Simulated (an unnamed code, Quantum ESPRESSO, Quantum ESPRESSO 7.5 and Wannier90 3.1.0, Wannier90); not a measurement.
# zigzag graphene ribbon, 6 chains, no spin: Wannier functions and conductance

Aim: a Wannier model and the conductance steps that follow from it, for this wire: zigzag graphene ribbon, 6 chains, no spin.

Calculated with Quantum ESPRESSO 7.5 and Wannier90 3.1.0; plane-wave DFT, PBE, GBRV ultrasoft pseudopotentials.

**1. The structure**

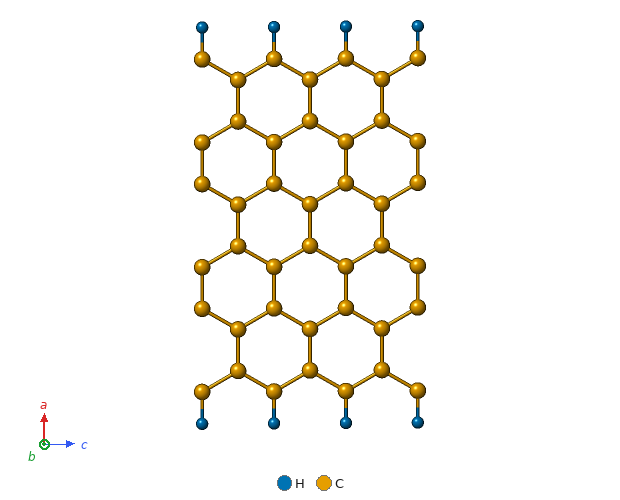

Start, viewed from the side, with the c axis across the page; hydrogen blue, carbon orange. 1×1×3 cells are drawn. Some periodic images of atoms are drawn too.

The cell holds 14 atoms: 2 H and 12 C. Its edges and angles: a = 21.540 Å, b = 9.000 Å, c = 2.460 Å, α = 90.0°, β = 90.0°, γ = 90.0°. It derives from C. Vacuum lies along a and b. The structure's axis is c.

**2. SCF with pw.x**

scf.in

```
&control
  prefix = 'scf'
  outdir = './out'
  pseudo_dir = './pseudo'
  calculation = 'scf'
  tprnfor = .true.
/
&system
  ibrav = 0
  nat = 14
  ntyp = 2
  ecutwfc = 34
  ecutrho = 170
  occupations = 'smearing'
  smearing = 'mv'
  degauss = 0.005
/
&electrons
  conv_thr = 1e-07
  mixing_beta = 0.4
  electron_maxstep = 120
  mixing_mode = 'local-TF'
/
ATOMIC_SPECIES
  H   1.0080  h_pbe_v1.4.uspp.F.UPF
  C   12.0110  c_pbe_v1.2.uspp.F.UPF
CELL_PARAMETERS angstrom
  21.54000000000000 0.00000000000000 0.00000000000000
  0.00000000000000 9.00000000000000 0.00000000000000
  0.00000000000000 0.00000000000000 2.45951214674781
ATOMIC_POSITIONS crystal
  H   -0.314298979000 0.000000000000 0.000000000000
  C   -0.263695450000 0.000000000000 0.000000000000
  C   -0.131847725000 0.000000000000 0.000000000000
  C   -0.065923863000 0.000000000000 0.000000000000
  C   0.065923863000 0.000000000000 0.000000000000
  C   0.131847725000 0.000000000000 0.000000000000
  C   0.263695450000 0.000000000000 0.000000000000
  H   0.314298979000 0.000000000000 0.000000000000
  C   -0.230733519000 0.000000000000 0.499999970200
  C   -0.164809656000 0.000000000000 0.499999970200
  C   -0.032961931000 0.000000000000 0.499999970200
  C   0.032961931000 0.000000000000 0.499999970200
  C   0.164809656000 0.000000000000 0.499999970200
  C   0.230733519000 0.000000000000 0.499999970200
K_POINTS automatic
  1 1 28 0 0 0
```

Command:

```
> OMP_NUM_THREADS=1 mpirun -n 2 pw.x -nk 2 -in scf.in > scf.out
```

The program printed:

```text
Program PWSCF v.7.5 starts
[citation notice left out]

     Parallel version (MPI & OpenMP), running on       2 processor cores
     Number of MPI processes:                 2
     Threads/MPI process:                     1

     MPI processes distributed on     1 nodes
[...]
Current dimensions of program PWSCF are:
     Max number of different atomic species (ntypx) = 10
     Max number of k-points (npk) =  40000
     Max angular momentum in pseudopotentials (lmaxx) =  4
     Message from routine setup:
     using ibrav=0 with symmetry is DISCOURAGED, use correct ibrav instead

     K-points division:     npool     =       2
     Subspace diagonalization in iterative solution of the eigenvalue problem:
     a serial algorithm will be used

     G-vector sticks info
     --------------------
     sticks:   dense  smooth     PW     G-vecs:    dense   smooth      PW
     Sum        9379    7497   2335               120585    86281   14939

     Using Slab Decomposition

     bravais-lattice index     =            0
     lattice parameter (alat)  =      40.7047  a.u.
     unit-cell volume          =    3217.6128 (a.u.)^3
     number of atoms/cell      =           14
     number of atomic types    =            2
     number of electrons       =        50.00
     number of Kohn-Sham states=           30
     kinetic-energy cutoff     =      34.0000  Ry
     charge density cutoff     =     170.0000  Ry
     scf convergence threshold =      1.0E-07
     mixing beta               =       0.4000
     number of iterations used =            8  local-TF  mixing
     Exchange-correlation= SLA  PW   PBE  PBE
                           (   1   4   3   4   0   0   0)

     celldm(1)=  40.704701  celldm(2)=   0.000000  celldm(3)=   0.000000
     celldm(4)=   0.000000  celldm(5)=   0.000000  celldm(6)=   0.000000

     crystal axes: (cart. coord. in units of alat)
               a(1) = (   1.000000   0.000000   0.000000 )
               a(2) = (   0.000000   0.417827   0.000000 )
               a(3) = (   0.000000   0.000000   0.114183 )

     reciprocal axes: (cart. coord. in units 2 pi/alat)
               b(1) = (  1.000000  0.000000  0.000000 )
               b(2) = (  0.000000  2.393333  0.000000 )
               b(3) = (  0.000000  0.000000  8.757834 )

     PseudoPot. # 1 for H  read from file:
     ./pseudo/h_pbe_v1.4.uspp.F.UPF
     Pseudo is Ultrasoft, Zval =  1.0
     Generated by new atomic code, or converted to UPF format
     Using radial grid of  615 points,  2 beta functions with:
                l(1) =   0
                l(2) =   0
     Q(r) pseudized with  8 coefficients,  rinner =    0.700

     PseudoPot. # 2 for C  read from file:
     ./pseudo/c_pbe_v1.2.uspp.F.UPF
     Pseudo is Ultrasoft + core correction, Zval =  4.0
     Generated by new atomic code, or converted to UPF format
     Using radial grid of  721 points,  4 beta functions with:
                l(1) =   0
                l(2) =   0
                l(3) =   1
                l(4) =   1
     Q(r) pseudized with  8 coefficients,  rinner =    1.100   1.100   1.100

     atomic species   valence    mass     pseudopotential
     H                 1.00     1.00800     H ( 1.00)
     C                 4.00    12.01100     C ( 1.00)

      8 Sym. Ops., with inversion, found

   Cartesian axes

     site n.     atom                  positions (alat units)
         1        H      tau(   1) = (  -0.3142990   0.0000000   0.0000000  )
         2        C      tau(   2) = (  -0.2636954   0.0000000   0.0000000  )
         3        C      tau(   3) = (  -0.1318477   0.0000000   0.0000000  )
         4        C      tau(   4) = (  -0.0659239   0.0000000   0.0000000  )
         5        C      tau(   5) = (   0.0659239   0.0000000   0.0000000  )
         6        C      tau(   6) = (   0.1318477   0.0000000   0.0000000  )
         7        C      tau(   7) = (   0.2636954   0.0000000   0.0000000  )
         8        H      tau(   8) = (   0.3142990   0.0000000   0.0000000  )
         9        C      tau(   9) = (  -0.2307335   0.0000000   0.0570917  )
        10        C      tau(  10) = (  -0.1648097   0.0000000   0.0570917  )
        11        C      tau(  11) = (  -0.0329619   0.0000000   0.0570917  )
        12        C      tau(  12) = (   0.0329619   0.0000000   0.0570917  )
        13        C      tau(  13) = (   0.1648097   0.0000000   0.0570917  )
        14        C      tau(  14) = (   0.2307335   0.0000000   0.0570917  )

     number of k points=    15  Marzari-Vanderbilt smearing, width (Ry)=  0.0050
                       cart. coord. in units 2pi/alat
        k(    1) = (   0.0000000   0.0000000   0.0000000), wk =   0.0714286
        k(    2) = (   0.0000000   0.0000000   0.3127798), wk =   0.1428571
        k(    3) = (   0.0000000   0.0000000   0.6255596), wk =   0.1428571
        k(    4) = (   0.0000000   0.0000000   0.9383394), wk =   0.1428571
        k(    5) = (   0.0000000   0.0000000   1.2511192), wk =   0.1428571
        k(    6) = (   0.0000000   0.0000000   1.5638990), wk =   0.1428571
        k(    7) = (   0.0000000   0.0000000   1.8766788), wk =   0.1428571
        k(    8) = (   0.0000000   0.0000000   2.1894586), wk =   0.1428571
        k(    9) = (   0.0000000   0.0000000   2.5022384), wk =   0.1428571
        k(   10) = (   0.0000000   0.0000000   2.8150182), wk =   0.1428571
[...]
k(   15) = (   0.0000000   0.0000000  -4.3789172), wk =   0.0714286

     Dense  grid:   120585 G-vectors     FFT dimensions: ( 180,  72,  20)

     Smooth grid:    86281 G-vectors     FFT dimensions: ( 160,  64,  18)

     Estimated max dynamical RAM per process >     204.54 MB

     Estimated total dynamical RAM >     379.64 MB

     Initial potential from superposition of free atoms

     starting charge      49.9995, renormalised to      50.0000

     negative rho (up, down):  3.441E-05 0.000E+00
     Starting wfcs are   50 randomized atomic wfcs

     total cpu time spent up to now is        2.1 secs

     per-process dynamical memory:   127.0 Mb

     Self-consistent Calculation

     iteration #  1     ecut=    34.00 Ry     beta= 0.40
     Davidson diagonalization with overlap
     ethr =  1.00E-02,  avg # of iterations =  2.4

     total cpu time spent up to now is        6.6 secs

     total energy              =    -140.52770962 Ry
     estimated scf accuracy    <       1.39082750 Ry

     iteration #  2     ecut=    34.00 Ry     beta= 0.40
[...]
total energy              =    -140.08741164 Ry
     estimated scf accuracy    <       0.83730022 Ry

     iteration #  3     ecut=    34.00 Ry     beta= 0.40
[...]
total energy              =    -140.21073704 Ry
     estimated scf accuracy    <       0.10653054 Ry

     iteration #  4     ecut=    34.00 Ry     beta= 0.40
[...]
total energy              =    -140.16981276 Ry
     estimated scf accuracy    <       0.10865252 Ry

     iteration #  5     ecut=    34.00 Ry     beta= 0.40
[...]
total energy              =    -140.17318933 Ry
     estimated scf accuracy    <       0.02429798 Ry

     iteration #  6     ecut=    34.00 Ry     beta= 0.40
[...]
negative rho (up, down):  1.855E-07 0.000E+00

[...]
total energy              =    -140.17314830 Ry
     estimated scf accuracy    <       0.01270634 Ry

     iteration #  7     ecut=    34.00 Ry     beta= 0.40
[...]
negative rho (up, down):  3.816E-02 0.000E+00

[...]
total energy              =    -140.17318663 Ry
     estimated scf accuracy    <       0.00842607 Ry

     iteration #  8     ecut=    34.00 Ry     beta= 0.40
[...]
negative rho (up, down):  3.503E-02 0.000E+00

[...]
total energy              =    -140.17393093 Ry
     estimated scf accuracy    <       0.00188323 Ry

     iteration #  9     ecut=    34.00 Ry     beta= 0.40
[...]
negative rho (up, down):  2.017E-02 0.000E+00

[...]
total energy              =    -140.17328069 Ry
     estimated scf accuracy    <       0.00122002 Ry

     iteration # 10     ecut=    34.00 Ry     beta= 0.40
[...]
negative rho (up, down):  1.230E-02 0.000E+00

[...]
total energy              =    -140.17327129 Ry
     estimated scf accuracy    <       0.00027411 Ry

     iteration # 11     ecut=    34.00 Ry     beta= 0.40
[...]
negative rho (up, down):  2.045E-03 0.000E+00

[...]
total energy              =    -140.17305859 Ry
     estimated scf accuracy    <       0.00009041 Ry

     iteration # 12     ecut=    34.00 Ry     beta= 0.40
[...]
negative rho (up, down):  2.153E-03 0.000E+00

[...]
total energy              =    -140.17308968 Ry
     estimated scf accuracy    <       0.00001229 Ry

     iteration # 13     ecut=    34.00 Ry     beta= 0.40
[...]
negative rho (up, down):  8.563E-04 0.000E+00

[...]
total energy              =    -140.17306993 Ry
     estimated scf accuracy    <       0.00000579 Ry

     iteration # 14     ecut=    34.00 Ry     beta= 0.40
[...]
negative rho (up, down):  7.981E-04 0.000E+00

[...]
total energy              =    -140.17307087 Ry
     estimated scf accuracy    <       0.00000094 Ry

     iteration # 15     ecut=    34.00 Ry     beta= 0.40
[...]
negative rho (up, down):  7.227E-04 0.000E+00

[...]
total energy              =    -140.17307105 Ry
     estimated scf accuracy    <       0.00000047 Ry

     iteration # 16     ecut=    34.00 Ry     beta= 0.40
[...]
negative rho (up, down):  7.600E-04 0.000E+00

[...]
total energy              =    -140.17307114 Ry
     estimated scf accuracy    <       0.00000022 Ry

     iteration # 17     ecut=    34.00 Ry     beta= 0.40
[...]
negative rho (up, down):  7.178E-04 0.000E+00

[...]
End of self-consistent calculation

          k = 0.0000 0.0000 0.0000 ( 10813 PWs)   bands (ev):

   -20.8629 -20.4091 -19.6971 -18.7407 -17.5770 -16.3492 -14.0629 -12.5001
   -10.7098  -8.9449  -8.8978  -8.4302  -7.7421  -7.6322  -7.3066  -7.2155
    -6.6658  -6.5911  -5.9023  -5.8135  -5.4012  -5.1640  -4.8548  -4.6595
    -4.3125   0.7188   1.4817   1.7585   1.8414   1.9655

          k = 0.0000 0.0000 0.3128 ( 10813 PWs)   bands (ev):

   -20.8403 -20.3866 -19.6747 -18.7187 -17.5556 -16.3288 -14.0441 -12.4838
   -10.6980  -8.9178  -8.8940  -8.4034  -7.8435  -7.6057  -7.4055  -7.2326
    -6.7517  -6.5648  -6.0387  -5.7927  -5.3748  -5.2707  -4.8801  -4.7517
    -4.2854   0.7139   1.5108   1.7886   1.8706   1.9654

          k = 0.0000 0.0000 0.6256 ( 10825 PWs)   bands (ev):

   -20.7724 -20.3190 -19.6077 -18.6528 -17.4915 -16.2679 -13.9882 -12.4356
   -10.6636  -8.8866  -8.8365  -8.3228  -8.1340  -7.6868  -7.5261  -7.3235
    -6.9596  -6.4860  -6.3454  -5.8223  -5.5589  -5.2960  -5.0137  -4.9728
    -4.2043   0.6967   1.5979   1.8789   1.9578   1.9614

          k = 0.0000 0.0000 0.9383 ( 10801 PWs)   bands (ev):

   -20.6593 -20.2064 -19.4962 -18.5431 -17.3848 -16.1664 -13.8967 -12.3578
   -10.6117  -8.8942  -8.7015  -8.5790  -8.1889  -8.1050  -7.6307  -7.3938
    -7.1237  -6.7792  -6.3553  -5.9736  -5.9248  -5.3983  -5.1651  -5.1436
    -4.0694   0.6596   1.7422   1.9417   2.0294   2.1018

          k = 0.0000 0.0000 1.2511 ( 10807 PWs)   bands (ev):

   -20.5012 -20.0491 -19.3404 -18.3898 -17.2358 -16.0244 -13.7728 -12.2555
   -10.5544  -9.1333  -9.0050  -8.5485  -8.5131  -8.1293  -8.0023  -7.2882
    -7.2634  -7.2098  -6.4342  -6.1810  -6.1738  -5.7811  -5.3891  -4.9835
    -3.8816   0.5902   1.8875   1.9427   2.2405   2.3005

          k = 0.0000 0.0000 1.5639 ( 10813 PWs)   bands (ev):

   -20.2983 -19.8473 -19.1405 -18.1932 -17.0448 -15.8424 -13.6228 -12.1404
   -10.5276  -9.7447  -9.4328  -8.8237  -8.6882  -8.2722  -7.7719  -7.7639
    -7.5734  -6.9752  -6.7815  -6.6872  -6.0287  -5.9430  -5.7022  -4.7531
    -3.6420   0.4729   1.7762   2.1975   2.5126   2.5507

[...]
the Fermi energy is    -1.5208 ev

!    total energy              =    -140.17307121 Ry
     estimated scf accuracy    <       0.00000004 Ry
     smearing contrib. (-TS)   =      -0.00055418 Ry
     internal energy E=F+TS    =    -140.17251703 Ry

     The total energy is F=E-TS. E is the sum of the following terms:
     one-electron contribution =    -829.83906222 Ry
     hartree contribution      =     424.21656039 Ry
     xc contribution           =     -44.96971785 Ry
     ewald contribution        =     310.41970265 Ry

     convergence has been achieved in  17 iterations

     negative rho (up, down):  7.178E-04 0.000E+00

     Forces acting on atoms (cartesian axes, Ry/au):

     atom    1 type  1   force =    -0.00522770    0.00000000    0.00000000
     atom    2 type  2   force =     0.04359620    0.00000000   -0.00000000
     atom    3 type  2   force =    -0.01363572    0.00000000    0.00000000
     atom    4 type  2   force =     0.01096998   -0.00000000   -0.00000000
     atom    5 type  2   force =    -0.01096998    0.00000000   -0.00000000
     atom    6 type  2   force =     0.01363572    0.00000000    0.00000000
     atom    7 type  2   force =    -0.04359620    0.00000000   -0.00000000
     atom    8 type  1   force =     0.00522770    0.00000000    0.00000000
     atom    9 type  2   force =    -0.06664265    0.00000000    0.00000000
     atom   10 type  2   force =     0.02531288    0.00000000    0.00000000
     atom   11 type  2   force =    -0.00914050    0.00000000    0.00000000
     atom   12 type  2   force =     0.00914050    0.00000000    0.00000000
     atom   13 type  2   force =    -0.02531288   -0.00000000    0.00000000
     atom   14 type  2   force =     0.06664265    0.00000000    0.00000000

     Total force =     0.121653     Total SCF correction =     0.000313

[...]
=------------------------------------------------------------------------------=
   JOB DONE.
=------------------------------------------------------------------------------=
```

Wall time 69 s (2 MPI ranks of Arm Neoverse V2, shared host); peak memory 0.37 GiB; 2.3 min of CPU time.

This step gave:

| Item | Value |
| --- | --- |
| free energy | -1907.1518 eV |
| Fermi energy | -1.521 eV |

The program's own clock; routines nest. Time by routine:

```csv
routine,wall time (s),calls
PWSCF,68.27,1
electrons,65.38,1
c_bands,49.82,17
cegterg,47.88,136
h_psi,34.53,773
fftw,28.01,25442
vloc_psi,25.94,773
sum_band,7.74,17
calbec,5.97,941
mix_rho,5.65,17
add_vuspsi,4.3,773
s_psi,4.24,773
h_psi:calbec,4.15,773
ffts,2.97,1683
```

The run needed 17 iterations to bring the estimated error under 1e-07 Ry; the largest force on any atom, held or free, is 1.71 eV/Å.

**3. Full uniform mesh without symmetry**

Wannier90 needs the states on a whole uniform mesh, listed point by point, without symmetry.

nscf.in, as its differences from the input of step 2:

```diff
@@ -1,7 +1,6 @@
 &control
-  prefix = 'scf'
+  prefix = 'nscf'
   outdir = './out'
   pseudo_dir = './pseudo'
-  calculation = 'scf'
-  tprnfor = .true.
+  calculation = 'nscf'
 /
@@ -16,5 +15,8 @@
   degauss = 0.005
+  nosym = .true.
+  noinv = .true.
+  nbnd = 43
 /
 &electrons
-  conv_thr = 1e-07
+  conv_thr = 1e-09
   mixing_beta = 0.4
@@ -22,2 +24,3 @@
   mixing_mode = 'local-TF'
+  diago_full_acc = .true.
 /
@@ -45,3 +48,17 @@
   C   0.230733519000 0.000000000000 0.499999970200
-K_POINTS automatic
-  1 1 28 0 0 0
+K_POINTS crystal
+14
+  0.0000000000 0.0000000000 0.0000000000 0.0714285714
+  0.0000000000 0.0000000000 0.0714285714 0.0714285714
+  0.0000000000 0.0000000000 0.1428571429 0.0714285714
+  0.0000000000 0.0000000000 0.2142857143 0.0714285714
+  0.0000000000 0.0000000000 0.2857142857 0.0714285714
+  0.0000000000 0.0000000000 0.3571428571 0.0714285714
+  0.0000000000 0.0000000000 0.4285714286 0.0714285714
+  0.0000000000 0.0000000000 0.5000000000 0.0714285714
+  0.0000000000 0.0000000000 0.5714285714 0.0714285714
+  0.0000000000 0.0000000000 0.6428571429 0.0714285714
+  0.0000000000 0.0000000000 0.7142857143 0.0714285714
+  0.0000000000 0.0000000000 0.7857142857 0.0714285714
+  0.0000000000 0.0000000000 0.8571428571 0.0714285714
+  0.0000000000 0.0000000000 0.9285714286 0.0714285714
```

Command:

```
> cp -r out/scf.save out/nscf.save
> cp out/scf.xml out/nscf.xml
> OMP_NUM_THREADS=1 mpirun -n 2 pw.x -nk 1 -in nscf.in > nscf.out
```

The program printed:

```text
[banner, memory and clock lines left out]
Program PWSCF v.7.5 starts
[citation notice left out]

[...]
bravais-lattice index     =            0
     lattice parameter (alat)  =      40.7047  a.u.
     unit-cell volume          =    3217.6128 (a.u.)^3
     number of atoms/cell      =           14
     number of atomic types    =            2
     number of electrons       =        50.00
     number of Kohn-Sham states=           43
     kinetic-energy cutoff     =      34.0000  Ry
     charge density cutoff     =     170.0000  Ry
     Exchange-correlation= SLA  PW   PBE  PBE
                           (   1   4   3   4   0   0   0)

[...]
PseudoPot. # 1 for H  read from file:
     ./pseudo/h_pbe_v1.4.uspp.F.UPF
     Pseudo is Ultrasoft, Zval =  1.0
     Generated by new atomic code, or converted to UPF format
     Using radial grid of  615 points,  2 beta functions with:
                l(1) =   0
                l(2) =   0
     Q(r) pseudized with  8 coefficients,  rinner =    0.700

     PseudoPot. # 2 for C  read from file:
     ./pseudo/c_pbe_v1.2.uspp.F.UPF
     Pseudo is Ultrasoft + core correction, Zval =  4.0
     Generated by new atomic code, or converted to UPF format
     Using radial grid of  721 points,  4 beta functions with:
                l(1) =   0
                l(2) =   0
                l(3) =   1
                l(4) =   1
     Q(r) pseudized with  8 coefficients,  rinner =    1.100   1.100   1.100

     atomic species   valence    mass     pseudopotential
     H                 1.00     1.00800     H ( 1.00)
     C                 4.00    12.01100     C ( 1.00)

     No symmetry found

[...]
number of k points=    14  Marzari-Vanderbilt smearing, width (Ry)=  0.0050
[...]
Dense  grid:   120585 G-vectors     FFT dimensions: ( 180,  72,  20)

     Smooth grid:    86281 G-vectors     FFT dimensions: ( 160,  64,  18)

     The potential is recalculated from file :
     ./out/nscf.save/charge-density

     negative rho (up, down):  7.178E-04 0.000E+00
     Starting wfcs are   50 randomized atomic wfcs

     Band Structure Calculation
     Davidson diagonalization with overlap

     ethr =  2.00E-12,  avg # of iterations = 65.9

     End of band structure calculation

          k = 0.0000 0.0000 0.0000 ( 10813 PWs)   bands (ev):

   -20.8624 -20.4093 -19.6972 -18.7410 -17.5770 -16.3491 -14.0629 -12.5003
   -10.7098  -8.9444  -8.8979  -8.4304  -7.7416  -7.6324  -7.3066  -7.2155
    -6.6660  -6.5914  -5.9027  -5.8140  -5.4013  -5.1642  -4.8546  -4.6592
    -4.3123   0.7189   1.4805   1.7584   1.8405   1.9651   2.4363   2.7914
     3.0249   3.4315   3.6598   3.7089   3.7881   4.2433   4.3424   4.5094
     4.7640   4.8592   5.1777

          k = 0.0000 0.0000 0.6256 ( 10825 PWs)   bands (ev):

   -20.7718 -20.3191 -19.6079 -18.6531 -17.4916 -16.2678 -13.9882 -12.4358
   -10.6636  -8.8867  -8.8361  -8.3230  -8.1335  -7.6869  -7.5262  -7.3236
    -6.9598  -6.4863  -6.3458  -5.8228  -5.5591  -5.2960  -5.0134  -4.9726
    -4.2040   0.6968   1.5967   1.8787   1.9569   1.9611   2.5448   2.9151
     3.1085   3.5410   3.7770   3.7979   3.9046   4.2592   4.4586   4.6214
     4.8867   4.9744   5.2986

[...]
the Fermi energy is    -1.5194 ev
     (compare with:    -1.5208 eV, computed in scf)

[...]
```

It took 52 s on 2 MPI ranks; peak memory 0.18 GiB; 1.7 min of CPU time.

This step gave:

```
Fermi energy : -1.519 eV
```

The program's own clock; routines nest. Time by routine:

```csv
routine,wall time (s),calls
PWSCF,51.72,1
electrons,51.4,1
c_bands,51.4,1
cegterg,49.7,54
h_psi,29.76,990
vloc_psi,22.61,990
fftw,20.64,35770
add_vuspsi,3.51,990
s_psi,3.48,990
h_psi:calbec,3.46,990
calbec,3.45,990
cdiaghg,1.67,936
g_psi,0.31,922
init_run,0.21,1
```

(Continued in part 2 of 5.)

[Logs are printed without paths, hosts, clocks, repeated set-up lines and the standing remarks that a program may print on its own settings, such as how far it seeks lower states.]

[Hosts, paths, dates, database ids (printed as entryN), source tags and the programs' standing remarks are cut or masked in the printed files.]

[Maps of the electrostatic potential energy from the unnamed code leave out the sawtooth potential of an applied field or a dipole correction, so their vacuum need not be flat; planar profiles and work functions include it.]
